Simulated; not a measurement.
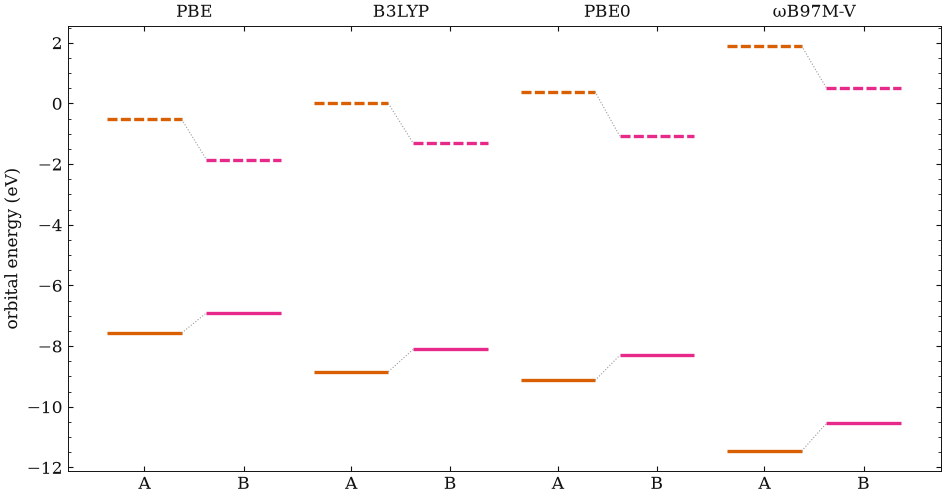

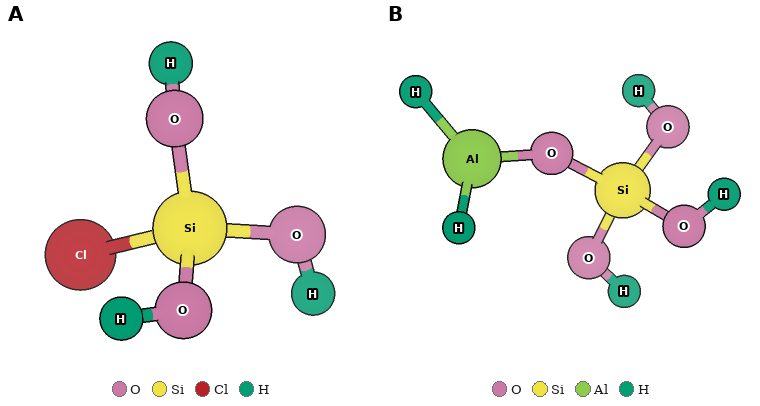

One change: A, SiH₃O₃Cl (SMILES O[Si](O)(O)Cl), becomes B, AlSiH₅O₄ (SMILES O[Si](O)(O)[O][AlH2]). Cl on Si is replaced by AlH₂O (bound through O). HOMO (solid) and LUMO (dashed) computed in def2-TZVPP at PBE0-D4/def2-TZVP geometries, both minima by their frequencies, gas phase. Empty levels above zero depend strongly on the basis.

Q: What does the change do to HOMO and LUMO?

A: PBE: the HOMO rises by 0.67 eV, the LUMO falls by 1.33 eV, and the separation goes from 7.04 to 5.05 eV. B3LYP: the HOMO rises by 0.74 eV, the LUMO falls by 1.31 eV, and the separation goes from 8.84 to 6.80 eV. PBE0: the HOMO rises by 0.83 eV, the LUMO falls by 1.47 eV, and the separation goes from 9.52 to 7.22 eV. ωB97M-V: the HOMO rises by 0.91 eV, the LUMO falls by 1.39 eV, and the separation goes from 13.35 to 11.05 eV.

Q: Do the functionals agree on the effect?

A: They agree on the direction for both levels; the HOMO shift lies between 0.67 and 0.91 eV and the LUMO shift between −1.47 and −1.31 eV, while the separations themselves differ by up to 6.3 eV between functionals.

Note: one conformer of each flexible molecule.
